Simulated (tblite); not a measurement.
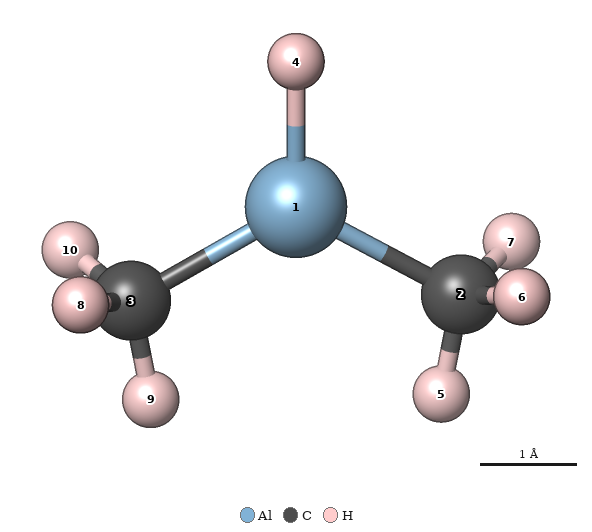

Figure 1. The structure (ball-and-stick view, seen at an oblique angle; atoms are numbered from 1 in the order of the input). Sticks mark near contacts.

## Property calculation of C₂H₇Al

- system: C₂H₇Al, SMILES [H][Al]([CH3])[CH3]
- method: GFN2-xTB, U-SCC, GB solvent (tblite 0.8.0)

Figures and captions count atoms from 1; the log counts them from 0 in places.

**Input file (script.py)**
```python
import json
import numpy as np
from tblite.interface import Calculator
from rdkit import Chem
from rdkit.Chem import AllChem

mol = Chem.AddHs(Chem.MolFromSmiles('[H][Al]([CH3])[CH3]'))
AllChem.EmbedMolecule(mol, randomSeed=7319)
AllChem.UFFOptimizeMolecule(mol, maxIters=1000)
symbols = [a.GetSymbol() for a in mol.GetAtoms()]
numbers = np.array([a.GetAtomicNum() for a in mol.GetAtoms()])
positions = mol.GetConformer().GetPositions() / 0.529177210903

xtb = Calculator("GFN2-xTB", numbers, positions, charge=0, uhf=0)
xtb.add("spin-polarization", 1.0)
xtb.add("gb-solvation", 2.0, "still")
xtb.add("bond-orders")
xtb.add("molecular-multipoles")
wfn = xtb.singlepoint()

thr = 0.2
print(f"E(total): {wfn.get('energy'):.8f} Eh")
eps = np.atleast_2d(wfn.get("orbital-energies")) * 27.211386
occ = np.atleast_2d(wfn.get("orbital-occupations"))
filled = occ.sum(axis=0) if eps.shape[0] == 1 else occ[0]
homo = np.nonzero(filled > 0.5)[0].max()
print(f"HOMO {eps[0, homo]:.4f} eV")
if homo + 1 < eps.shape[1]:
    print(f"LUMO {eps[0, homo + 1]:.4f} eV, gap {eps[0, homo + 1] - eps[0, homo]:.4f} eV")
mu = wfn.get("dipole") * 2.541746
print(f"Dipole moment: {np.linalg.norm(mu):.4f} D, components " + " ".join(f"{c:.4f}" for c in mu))
q = wfn.get("charges")
print("atom     charge    atomic energy/Eh")
for i, (s, e) in enumerate(zip(symbols, wfn.get("energies"))):
    print(f"{s:<2}{i + 1:<3} {q[i]:9.4f} {e:14.6f}")
bo = wfn.get("bond-orders")
bo = bo[..., 0] if bo.ndim == 3 else bo
print("Wiberg-Mayer bond orders above {}:".format(thr))
for i in range(len(symbols)):
    for k in range(i):
        if bo[i, k] > thr:
            print(f"  {symbols[k]}{k + 1}-{symbols[i]}{i + 1}  {bo[i, k]:.3f}")
print("traceless quadrupole (xx xy yy xz yz zz, e bohr^2):", np.round(wfn.get("quadrupole"), 4))
out = {k: np.asarray(wfn.get(k)).tolist() for k in ("energy", "gradient", "charges", "dipole", "orbital-energies", "orbital-occupations", "bond-orders", "energies", "quadrupole")}
out.update(symbols=symbols, positions=(positions * 0.529177210903).tolist())
json.dump(out, open("results.json", "w"))
```

Machine: 1 thread of Arm Neoverse V2, 128 GiB of memory available, shared host.

Launched with:
```bash
python script.py
```

**The program's output**
```
[17:28:13] UFFTYPER: Warning: hybridization set to SP3 for atom 0
[17:28:13] UFFTYPER: Warning: hybridization set to SP3 for atom 0
------------------------------------------------------------
  cycle        total energy    energy error   density error
------------------------------------------------------------
      1     -8.725397276931  -8.8367211E+00   3.5068098E-01
      2     -8.849455334923  -1.2405806E-01   3.3305671E-01
      3     -8.876923931494  -2.7468597E-02   1.9795310E-01
      4     -8.875212168881   1.7117626E-03   2.1004995E-02
      5     -8.879148596088  -3.9364272E-03   1.7536313E-02
      6     -8.880303903032  -1.1553069E-03   5.4367294E-03
      7     -8.880418833809  -1.1493078E-04   1.7332763E-03
      8     -8.880440385970  -2.1552161E-05   5.0904413E-04
      9     -8.880440493239  -1.0726911E-07   2.0583406E-04
     10     -8.880440453484   3.9754536E-08   9.1800908E-05
     11     -8.880440501016  -4.7531627E-08   3.6604127E-06
------------------------------------------------------------

 total:                                   0.004 sec
E(total): -8.88044050 Eh
HOMO -9.9601 eV
LUMO -5.4640 eV, gap 4.4961 eV
Dipole moment: 1.4670 D, components 0.0503 -1.4651 0.0563
atom     charge    atomic energy/Eh
Al1      0.2894      -1.144533
C 2     -0.2171      -2.142004
C 3     -0.2171      -2.142006
H 4     -0.1755      -0.523915
H 5      0.0621      -0.484357
H 6      0.0490      -0.489817
H 7      0.0490      -0.489817
H 8      0.0490      -0.489817
H 9      0.0621      -0.484357
H 10     0.0490      -0.489817
Wiberg-Mayer bond orders above 0.2:
  Al1-C2  1.047
  C2-H5  0.915
traceless quadrupole (xx xy yy xz yz zz, e bohr^2): [ 0.6619  0.3862 -5.231   0.0866  0.4721  4.569 ]
```

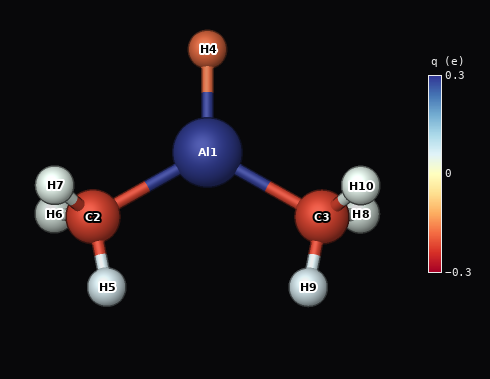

Figure 2. Mulliken charges, as the colour of each atom (ball-and-stick view, seen at an oblique angle; atoms are numbered from 1 in the order of the input). By element: Al +0.29, C −0.22 and H −0.18 to +0.06 e.

**Summary**

- outcome: converged
- total energy: −8.880441 hartree
- basis functions: 24
- largest force: 0.620 eV/Å
- HOMO: −9.96 eV
- LUMO: −5.46 eV
- dipole moment: 1.47 D
- peak memory: 0.088 GiB

Timing: the tblite run behind this (10 atoms in its input) took 0.34 s of wall time on one thread of Arm Neoverse V2. The machine was shared with other jobs.
